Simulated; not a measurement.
# Layer-resolved density of states of B/Mg(0001)

The density of states of B/Mg(0001), projected onto the atoms of each layer (PBE, 6 × 6 k-points in the plane). Symbols along the top name the layers, the dashed line is the Fermi level. The brightest or darkest 1 % of values share one colour.

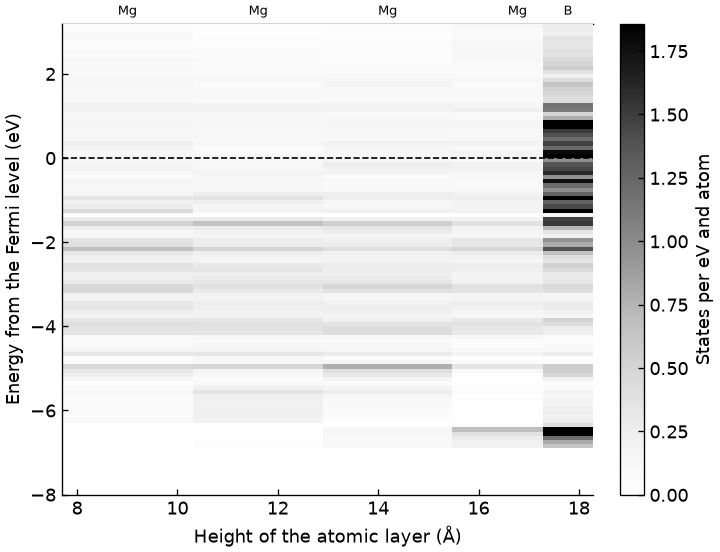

The filled B states in this window gather around −0.9 eV: 44 % of them lie within 0.75 eV of it. Within 1 eV of the Fermi level the B layer at 17.8 Å (one atom a cell, where full layers have four) has the most states, 1.43 per eV and atom, and the Mg layers at 11.6 and 16.8 Å the fewest, 0.15. There is one B atom to 35.7 Å² of surface. B sits on the upper face alone, in fcc hollows; whether it would rather sit elsewhere isn't told here. The lower face is bare. Only some of the empty bands were computed, so the map stops below the last of them and may lack states near its top.

Run time: 80 s on 4 threads of Arm Neoverse V1, shared host (relaxation of atoms and DOS, PBE, Mg16B, 17 atoms, k-mesh 6×6×1, cutoff 420 eV).
